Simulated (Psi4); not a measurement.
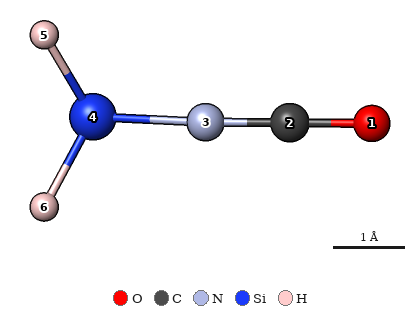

Fig. 1: The structure as given in the input (ball-and-stick view, seen on its broad side; atoms are numbered from 1 in the order of the input). Bond lengths as drawn: C–N 1.19 Å, C–O 1.16 Å, H–Si 1.49 Å and N–Si 1.71 Å.

**CH2NOSi: property calculation**

- system: CH2NOSi, multiplicity 2, SMILES O=C=N[SiH2]
- method: B3LYP/pcseg-2, UKS (Psi4 1.11)

The geometry comes from this level: PBE0-D4/def2-TZVP.

Input (calc.dat):
```
memory 1600 MB

molecule {
  0 2
  O      1.089700    -2.025700     1.610400
  C      0.648500    -1.177800     0.945400
  N      0.216300    -0.284900     0.279200
  Si    -0.683300     0.591600    -0.875300
  H      0.261300     1.214200    -1.839100
  H     -1.490500     1.618700    -0.166800
  symmetry c1
}

set basis pcseg-2
set reference uks
set puream true
set scf_type df
set dft_radial_points 99
set dft_spherical_points 590
set maxiter 100

e, wfn = energy('b3lyp', return_wfn=True)
oeprop(wfn, 'DIPOLE', 'QUADRUPOLE', 'MULLIKEN_CHARGES', 'LOWDIN_CHARGES', title='B3LYP')
print_variables()
```

Command:
```bash
psi4 calc.dat calc.out -n 1
```

The program's output:
```
Psi4 1.11 release

   => Loading Basis Set <=

    Name: PCSEG-2
    Role: ORBITAL
    Keyword: BASIS

         ---------------------------------------------------------
                                   SCF
                              UKS Reference
                        1 Threads,   1525 MiB Core
         ---------------------------------------------------------

  ==> Geometry <==

    Molecular point group: c1
    Full point group: C1

    Geometry (in Angstrom), charge = 0, multiplicity = 2:

       Center              X                  Y                   Z               Mass
    ------------   -----------------  -----------------  -----------------  -----------------
         O            0.980170773317    -1.593452288643     1.408944869143    15.994914619570
         C            0.538970773317    -0.745552288643     0.743944869143    12.000000000000
         N            0.106770773317     0.147347711357     0.077744869143    14.003074004430
         SI          -0.792829226683     1.023847711357    -1.076755130857    27.976926534650
         H            0.151770773317     1.646447711357    -2.040555130857     1.007825032230
         H           -1.600029226683     2.050947711357    -0.368255130857     1.007825032230

  Running in c1 symmetry.

  Rotational constants: A =      3.74352  B =      0.08632  C =      0.08563 [cm^-1]
  Rotational constants: A = 112227.88178  B =   2587.75722  C =   2567.07956 [MHz]
  Nuclear repulsion =  130.138313311121266

  Charge       = 0
  Multiplicity = 2
  Electrons    = 37
  Nalpha       = 19
  Nbeta        = 18

  ==> Algorithm <==

  SCF Algorithm Type is DF.
  DIIS enabled.
  MOM disabled.
  Fractional occupation disabled.
  Guess Type is SAD.
  Energy threshold   = 1.00e-06
  Density threshold  = 1.00e-06
  Integral threshold = 1.00e-12

  ==> Primary Basis <==

  Basis Set: PCSEG-2
    Blend: PCSEG-2
    Number of shells: 54
    Number of basis functions: 152
    Number of Cartesian functions: 174
    Spherical Harmonics?: true
    Max angular momentum: 3

  ==> DFT Potential <==

   => LibXC <=

    Version 7.1.2

   => Composite Functional: B3LYP <=

    B3LYP Hyb-GGA Exchange-Correlation Functional

    Deriv               =              1
    GGA                 =           TRUE
    Meta                =          FALSE

    Exchange Hybrid     =           TRUE
    MP2 Hybrid          =          FALSE

   => Exchange Functionals <=

    0.0800   Slater exchange
    0.7200         Becke 88

   => Exact (HF) Exchange <=

    0.2000               HF

   => Correlation Functionals <=

    0.1900   Vosko, Wilk & Nusair (VWN5_RPA)
    0.8100   Lee, Yang & Parr

   => LibXC Density Thresholds  <==

    XC_HYB_GGA_XC_B3LYP:  1.00E-15

   => Molecular Quadrature <=

    Radial Scheme          =       TREUTLER
    Pruning Scheme         =           NONE
    Nuclear Scheme         =       TREUTLER

    Blocking Scheme        =         OCTREE
    BS radius alpha        =              1
    Pruning alpha          =              1
    Radial Points          =             99
    Spherical Points       =            590
    Total Points           =         336964
    Total Blocks           =           2475
    Max Points             =            256
    Max Functions          =            145
    Weights Tolerance      =       1.00E-15

   => Loading Basis Set <=

    Name: (PCSEG-2 AUX)
    Role: JKFIT
    Keyword: DF_BASIS_SCF

  ==> Integral Setup <==

  DFHelper Memory: AOs need 0.070 GiB; user supplied 0.070 GiB.
  SCF_SUBTYPE=INCORE selected. In-core MEM_DF algorithm will be used.
  Using in-core AOs.

  ==> MemDFJK: Density-Fitted J/K Matrices <==

    J tasked:                   Yes
    K tasked:                   Yes
    wK tasked:                   No
    Memory [MiB]:                71
    Algorithm:                 Core
    Schwarz Cutoff:           1E-12
    Mask sparsity (%):       5.7220
    Fitting Condition:        1E-10

   => Auxiliary Basis Set <=

  Basis Set: (PCSEG-2 AUX)
    Blend: DEF2-UNIVERSAL-JKFIT
    Number of shells: 125
    Number of basis functions: 393
    Number of Cartesian functions: 470
    Spherical Harmonics?: true
    Max angular momentum: 4

  Cached 50.0% of DFT collocation blocks in 0.528 [GiB].

  Minimum eigenvalue in the overlap matrix is 4.7338913754E-04.
  Reciprocal condition number of the overlap matrix is 7.8479483765E-05.
    Using symmetric orthogonalization.

  ==> Pre-Iterations <==

  SCF Guess: Superposition of Atomic Densities via on-the-fly atomic UHF (no occupation information).

   -------------------------
    Irrep   Nso     Nmo
   -------------------------
     A        152     152
   -------------------------
    Total     152     152
   -------------------------

  ==> Iterations <==

                           Total Energy        Delta E     RMS |[F,P]|

   @DF-UKS iter SAD:  -458.31369784353416   -4.58314e+02   0.00000e+00
   @DF-UKS iter   1:  -458.58508339486008   -2.71386e-01   5.59709e-03 ADIIS/DIIS
   @DF-UKS iter   2:  -458.16065175381055    4.24432e-01   7.96087e-03 ADIIS/DIIS
   @DF-UKS iter   3:  -458.85722565188206   -6.96574e-01   1.18641e-03 ADIIS/DIIS
   @DF-UKS iter   4:  -458.86438376991907   -7.15812e-03   9.03175e-04 ADIIS/DIIS
   @DF-UKS iter   5:  -458.87070619059233   -6.32242e-03   3.16620e-04 ADIIS/DIIS
   @DF-UKS iter   6:  -458.87168032585129   -9.74135e-04   4.33330e-05 DIIS
   @DF-UKS iter   7:  -458.87170098221668   -2.06564e-05   1.95344e-05 DIIS
   @DF-UKS iter   8:  -458.87170655783564   -5.57562e-06   4.50616e-06 DIIS
   @DF-UKS iter   9:  -458.87170701724409   -4.59408e-07   1.28950e-06 DIIS
   @DF-UKS iter  10:  -458.87170706531947   -4.80754e-08   3.94581e-07 DIIS
  Energy and wave function converged.

  ==> Post-Iterations <==

   Electrons on quadrature grid:
      Nalpha   =   19.0000000537 ; deviation = 5.368e-08
      Nbeta    =   18.0000000139 ; deviation = 1.387e-08
      Ntotal   =   37.0000000675 ; deviation = 6.754e-08

   @Spin Contamination Metric:   1.946602901E-03
   @S^2 Expected:                7.500000000E-01
   @S^2 Observed:                7.519466029E-01
   @S   Expected:                5.000000000E-01
   @S   Observed:                5.000000000E-01

    Orbital Energies [Eh]
    ---------------------

    Alpha Occupied:

       1A    -66.130894     2A    -19.180896     3A    -14.343526
       4A    -10.320410     5A     -5.311599     6A     -3.672757
       7A     -3.668918     8A     -3.666581     9A     -1.122175
      10A     -0.953978    11A     -0.638714    12A     -0.521150
      13A     -0.485077    14A     -0.482249    15A     -0.464504
      16A     -0.387392    17A     -0.348095    18A     -0.316926
      19A     -0.225929

    Alpha Virtual:

      20A     -0.011924    21A      0.010328    22A      0.021901
      23A      0.026630    24A      0.056419    25A      0.068503
      26A      0.106307    27A      0.107064    28A      0.155049
      29A      0.164068    30A      0.176585    31A      0.190607
      32A      0.222739    33A      0.267121    34A      0.301072
      35A      0.314675    36A      0.329504    37A      0.347521
      38A      0.368386    39A      0.455450    40A      0.457015
      41A      0.514560    42A      0.561851    43A      0.562809
      44A      0.584282    45A      0.634847    46A      0.645657
      47A      0.732089    48A      0.765445    49A      0.777801
      50A      0.811682    51A      0.824982    52A      0.870407
      53A      0.880310    54A      0.994502    55A      1.008882
      56A      1.056666    57A      1.090356    58A      1.119375
      59A      1.154252    60A      1.177778    61A      1.193797
      62A      1.218427    63A      1.253487    64A      1.261318
      65A      1.325042    66A      1.343532    67A      1.381480
      68A      1.537886    69A      1.580431    70A      1.586570
      71A      1.607006    72A      1.653192    73A      1.687603
      74A      1.695708    75A      1.773338    76A      1.813279
      77A      1.880691    78A      1.927405    79A      1.930643
      80A      1.955269    81A      2.035351    82A      2.138542
      83A      2.160379    84A      2.184815    85A      2.266053
      86A      2.293050    87A      2.413646    88A      2.530293
      89A      2.837512    90A      2.854803    91A      2.956869
      92A      3.057587    93A      3.094042    94A      3.135322
      95A      3.159146    96A      3.160835    97A      3.164842
      98A      3.178778    99A      3.303132   100A      3.479889
     101A      3.495240   102A      3.669672   103A      3.674863
     104A      3.685310   105A      3.703691   106A      3.727835
     107A      3.785506   108A      3.793233   109A      3.812261
     110A      3.833116   111A      3.858776   112A      3.923247
     113A      3.985883   114A      4.005313   115A      4.027041
     116A      4.032070   117A      4.032194   118A      4.077480
     119A      4.078417   120A      4.142678   121A      4.153384
     122A      4.218907   123A      4.300461   124A      4.369173
     125A      4.393370   126A      4.466705   127A      4.509029
     128A      4.535560   129A      4.641410   130A      4.665173
     131A      4.821668   132A      4.909852   133A      4.925397
     134A      4.977427   135A      4.988042   136A      5.010386
     137A      5.041473   138A      5.062801   139A      5.065729
     140A      5.419178   141A      5.513081   142A      5.539226
     143A      6.033195   144A      6.033251   145A      6.109895
     146A      6.117465   147A      6.652780   148A      6.711703
     149A      6.712786   150A      7.614004   151A      8.509197
     152A     15.142311

    Beta Occupied:

       1A    -66.127531     2A    -19.179610     3A    -14.342722
       4A    -10.319714     5A     -5.307501     6A     -3.666718
       7A     -3.664207     8A     -3.662645     9A     -1.120074
      10A     -0.950420    11A     -0.630922    12A     -0.518608
      13A     -0.481263    14A     -0.478081    15A     -0.451974
      16A     -0.380560    17A     -0.335760    18A     -0.314248

    Beta Virtual:

      19A     -0.118772    20A     -0.003769    21A      0.018082
      22A      0.026773    23A      0.035319    24A      0.063962
      25A      0.071730    26A      0.108393    27A      0.119117
      28A      0.161589    29A      0.172914    30A      0.178992
      31A      0.194354    32A      0.230725    33A      0.279765
      34A      0.313384    35A      0.321250    36A      0.334370
      37A      0.353457    38A      0.375570    39A      0.459133
      40A      0.466928    41A      0.531891    42A      0.564840
      43A      0.565368    44A      0.604097    45A      0.642435
      46A      0.654709    47A      0.735118    48A      0.773028
      49A      0.780847    50A      0.814295    51A      0.830637
      52A      0.883747    53A      0.891984    54A      1.002189
      55A      1.016432    56A      1.066819    57A      1.113160
      58A      1.126281    59A      1.158049    60A      1.185390
      61A      1.198426    62A      1.224755    63A      1.255851
      64A      1.268550    65A      1.328533    66A      1.353868
      67A      1.394232    68A      1.552432    69A      1.586758
      70A      1.596168    71A      1.610286    72A      1.660924
      73A      1.696665    74A      1.699592    75A      1.794711
      76A      1.843705    77A      1.893558    78A      1.934407
      79A      1.938856    80A      1.961525    81A      2.046004
      82A      2.145496    83A      2.163740    84A      2.193046
      85A      2.271072    86A      2.295240    87A      2.418485
      88A      2.532223    89A      2.838741    90A      2.858254
      91A      2.959962    92A      3.060657    93A      3.100790
      94A      3.137545    95A      3.163464    96A      3.164075
      97A      3.169194    98A      3.183625    99A      3.309090
     100A      3.486707   101A      3.501806   102A      3.670976
     103A      3.676448   104A      3.686639   105A      3.707315
     106A      3.730870   107A      3.791255   108A      3.799651
     109A      3.815905   110A      3.836727   111A      3.866202
     112A      3.930145   113A      3.988266   114A      4.009819
     115A      4.031423   116A      4.034618   117A      4.034781
     118A      4.081976   119A      4.082840   120A      4.149404
     121A      4.158557   122A      4.225472   123A      4.304252
     124A      4.375662   125A      4.399571   126A      4.474812
     127A      4.515839   128A      4.545009   129A      4.646734
     130A      4.672774   131A      4.825256   132A      4.910474
     133A      4.928292   134A      4.980965   135A      4.990229
     136A      5.017343   137A      5.045863   138A      5.067060
     139A      5.068629   140A      5.422320   141A      5.513928
     142A      5.542268   143A      6.037444   144A      6.037529
     145A      6.113913   146A      6.118301   147A      6.654627
     148A      6.712281   149A      6.716398   150A      7.615155
     151A      8.510196   152A     15.149944

    Final Occupation by Irrep:
              A
    DOCC [    18 ]
    SOCC [     1 ]
    NA   [    19 ]
    NB   [    18 ]

  @DF-UKS Final Energy:  -458.87170706531947

   => Energetics <=

    Nuclear Repulsion Energy =            130.1383133111212658
    One-Electron Energy =                -889.2187217036396305
    Two-Electron Energy =                 334.6199844040936000
    DFT Exchange-Correlation Energy =     -34.4112830768946765
    Empirical Dispersion Energy =           0.0000000000000000
    VV10 Nonlocal Energy =                  0.0000000000000000
    Total Energy =                       -458.8717070653194696

  UHF NO Occupations:
  HONO-2 :   17  A 1.9998801
  HONO-1 :   18  A 1.9992693
  HONO-0 :   19  A 1.0000000
  LUNO+0 :   20  A 0.0007307
  LUNO+1 :   21  A 0.0001199
  LUNO+2 :   22  A 0.0000779
  LUNO+3 :   23  A 0.0000189

Computation Completed

Properties will be evaluated at   0.000000,   0.000000,   0.000000 [a0]

Properties computed using the SCF density matrix

 Multipole Moments:

 ------------------------------------------------------------------------------------
     Multipole            Electronic (a.u.)      Nuclear  (a.u.)        Total (a.u.)
 ------------------------------------------------------------------------------------

 L = 1.  Multiply by 2.5417464519 to convert [e a0] to [Debye]
 Dipole X            :          0.9780223           -1.3705832           -0.3925609
 Dipole Y            :         -3.0577434            3.4804320            0.4226887
 Dipole Z            :          1.7621904           -2.2751166           -0.5129262
 Magnitude           :                                                    0.7719217

 ------------------------------------------------------------------------------------

	total time  =         18 seconds =       0.30 minutes

Properties will be evaluated at   0.000000,   0.000000,   0.000000 [a0]

Properties computed using the B3LYP density matrix

 Multipole Moments:

 ------------------------------------------------------------------------------------
     Multipole            Electronic (a.u.)      Nuclear  (a.u.)        Total (a.u.)
 ------------------------------------------------------------------------------------

 L = 1.  Multiply by 2.5417464519 to convert [e a0] to [Debye]
 Dipole X            :          0.9780223           -1.3705832           -0.3925609
 Dipole Y            :         -3.0577434            3.4804320            0.4226887
 Dipole Z            :          1.7621904           -2.2751166           -0.5129262
 Magnitude           :                                                    0.7719217

 L = 2.  Multiply by 1.3450342976 to convert [e a0^2] to [Debye ang]
 Quadrupole XX       :        -97.4560318           74.6061056          -22.8499262
 Quadrupole XY       :        105.0157494         -104.2454687            0.7702807
 Quadrupole XZ       :        -92.5204129           91.9300274           -0.5903855
 Quadrupole YY       :       -186.4637512          162.1001487          -24.3636025
 Quadrupole YZ       :        146.8095354         -145.5473417            1.2621937
 Quadrupole ZZ       :       -165.4226038          142.0395981          -23.3830057
 Traceless XX        :         52.3247638          -51.6425118            0.6822519
 Traceless YY        :        -36.6829556           35.8515312           -0.8314244
 Traceless ZZ        :        -15.6418082           15.7909806            0.1491724

 ------------------------------------------------------------------------------------
  Mulliken Charges: (a.u.)
   Center  Symbol    Alpha    Beta     Spin     Total
       1     O     4.17990  4.13808  0.04181 -0.31798
       2     C     2.76879  2.72652  0.04227  0.50469
       3     N     3.73533  3.76248 -0.02715 -0.49781
       4    SI     7.16586  6.28703  0.87883  0.54711
       5     H     0.57507  0.54295  0.03212 -0.11802
       6     H     0.57505  0.54294  0.03211 -0.11799

   Total alpha = 19.00000, Total beta = 18.00000, Total charge = -0.00000

  Lowdin Charges: (a.u.)
   Center  Symbol    Alpha    Beta     Spin     Total
       1     O     4.01467  3.97642  0.03825  0.00891
       2     C     3.06322  3.01748  0.04574 -0.08070
       3     N     3.65154  3.61694  0.03460 -0.26847
       4    SI     7.05710  6.24890  0.80820  0.69400
       5     H     0.60674  0.57013  0.03661 -0.17687
       6     H     0.60673  0.57014  0.03660 -0.17687

  Total alpha = 19.00000, Total beta = 18.00000, Total charge = -0.00000

  Variable Map:
  ----------------------------------------------------------------------------
  "CURRENT ENERGY"              =>    -458.871707065319
  "CURRENT REFERENCE ENERGY"    =>    -458.871707065319
  "DD SOLVATION ENERGY"         =>       0.000000000000
  "DFT FUNCTIONAL TOTAL ENERGY" =>    -458.871707065319
  "DFT TOTAL ENERGY"            =>    -458.871707065319
  "DFT VV10 ENERGY"             =>       0.000000000000
  "DFT XC ENERGY"               =>     -34.411283076895
  "GRID ELECTRONS ALPHA"        =>      19.000000053679
  "GRID ELECTRONS BETA"         =>      18.000000013866
  "GRID ELECTRONS TOTAL"        =>      37.000000067544
  "NUCLEAR REPULSION ENERGY"    =>     130.138313311121
  "ONE-ELECTRON ENERGY"         =>    -889.218721703640
  "PCM POLARIZATION ENERGY"     =>       0.000000000000
  "PE ENERGY"                   =>       0.000000000000
  "SCF ITERATION ENERGY"        =>    -458.871707065319
  "SCF ITERATIONS"              =>      10.000000000000
  "SCF TOTAL ENERGY"            =>    -458.871707065319
  "TWO-ELECTRON ENERGY"         =>     334.619984404094
  "XC GRID RADIAL POINTS"       =>      99.000000000000
  "XC GRID SPHERICAL POINTS"    =>     590.000000000000
  "XC GRID TOTAL POINTS"        =>  336964.000000000000

  Array Variable Map:
  ----------------------------------------------------------------------------
  "B3LYP DIPOLE"                =>      -0.392560922307 ... -0.512926192872 1 by 3
  "B3LYP QUADRUPOLE"            =>     -22.849926197566 ... -23.383005719235 1 by 6
  "CURRENT DIPOLE"              =>      -0.392560922307 ... -0.512926192872 1 by 3
  "SCF DIPOLE"                  =>      -0.392560922307 ... -0.512926192872 1 by 3
  "SCF TOTAL ENERGIES"          =>    -458.313697843534 ... -458.871707065319 1 by 11

    Psi4 run time: 0:00:17.43
```

Key numbers:

- outcome: converged
- total energy: −458.871707 hartree
- basis functions: 152
- ⟨S²⟩: 0.752
- dipole moment: 1.96 D
- hardware: 1 thread of Intel Xeon (Granite Rapids), 12 GiB of memory available, shared host
- wall time: 18 s
- peak memory: 0.85 GiB
